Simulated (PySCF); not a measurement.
Geometry relaxation of BH₂ (part 3 of 3)

BH₂, multiplicity 2, SMILES [BH2]; HF/cc-pVDZ-F12, UHF, sfX2C (PySCF 2.14.0). The geometry comes from this level: GFN2-xTB symmetrised.

Geometry of the input (Å):
```
B  0.0620  -0.0392  0.0303
H  0.0792  1.1124  0.1627
H  -0.7437  -0.6920  -0.4879
```

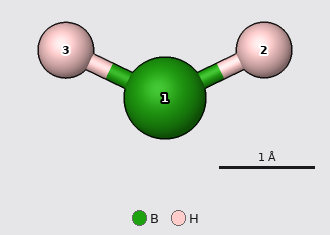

Fig. 1: The starting structure (ball-and-stick view, seen on its broad side; atoms are numbered from 1 in the order of the input).

### Key numbers

```csv
quantity,value
outcome,converged
total energy,−25.766549 hartree
basis functions,48
⟨S²⟩,0.754
zero-point energy,0.015046 hartree
dipole moment,0.43 D
"wavenumbers, lowest and highest",1101 and 2826 cm⁻¹
hardware,"1 thread of Arm Neoverse V1, 24 GiB of memory available, shared host"
wall time,6 s
peak memory,0.22 GiB
```

### Remarks

Also noted for this run: the logged alpha LUMO, the gap or both are in doubt.
